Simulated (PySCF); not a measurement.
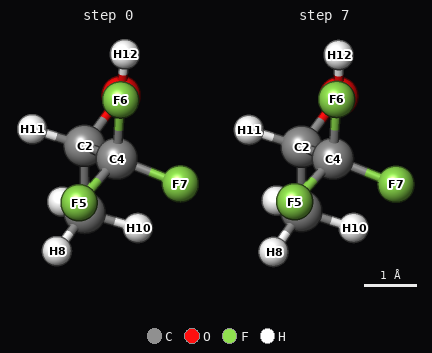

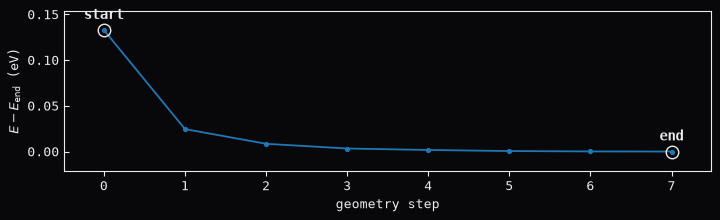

First and last geometry of a relaxation of C3H5F3O, with the history of the run. A ball-and-stick model, seen from a free direction.

The start comes from GFN2-xTB. Its atoms were then displaced at random by about 0.01 Å.

Computed with PBE0-D3(BJ)/def2-TZVP geometry optimisation, gas phase (PySCF). 

What do the curves and the structures tell?

Answer. It converged. Over 7 geometry steps the energy falls by 0.133 eV. An H atom moves most after the best rigid fit: 0.045 Å. By element the largest moves are H 0.045 Å, O 0.040 Å, C 0.039 Å, F 0.029 Å. Some distances before and after: C–C 1.557 → 1.509 Å, C–F 1.367 → 1.338 Å, C–H 1.063 → 1.090 Å, C–C 1.502 → 1.524 Å. Bond angles that change, for instance: C–O–H 112.7° → 108.9°, H–C–H 111.6° → 108.8°, F–C–F 104.5° → 107.3°. The run took 2.8 min on 1 thread of Arm Neoverse V2 (shared host).

```tsv
step	E − E(0), eV
0	0.0000
1	-0.1084
2	-0.1245
3	-0.1296
4	-0.1312
5	-0.1324
6	-0.1328
7	-0.1329
```
